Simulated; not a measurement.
# States layer by layer in Pd(111)-(2x2)-Ag, hcp site

The density of states of Pd(111)-(2x2)-Ag, hcp site, projected onto the atoms of each layer (PBE, 12 × 12 k-points in the plane). Symbols along the top name the layers, the dashed line is the Fermi level. The brightest or darkest 1 % of values share one colour.

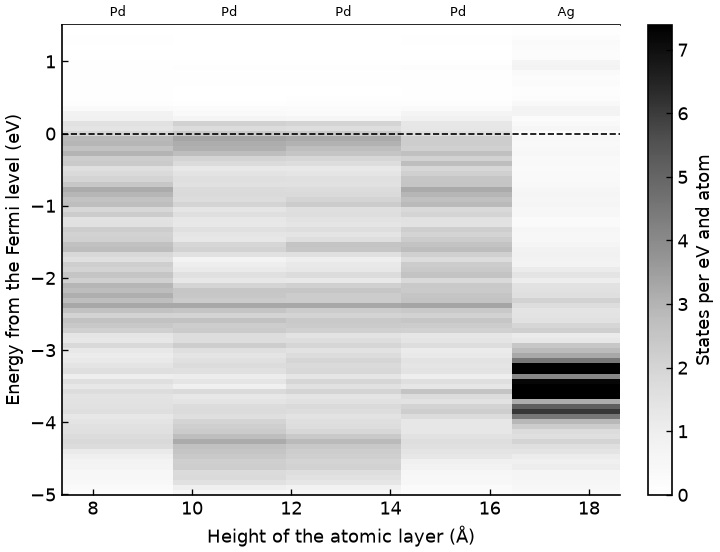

Within 1 eV of the Fermi level the Pd layers at 8.5 and 15.4 Å have the most states, 1.48 per eV and atom, and the Ag layer at 17.5 Å (one atom a cell, where full layers have four) the fewest, 0.43. Only some of the empty bands were computed, so the map stops below the last of them and may lack states near its top.

Cost of the run (SCF and DOS, PBE, AgPd16, 17 atoms, k-mesh 12×12×1, cutoff 420 eV): 1.9 min of wall time on 4 threads of Arm Neoverse V2, shared host.
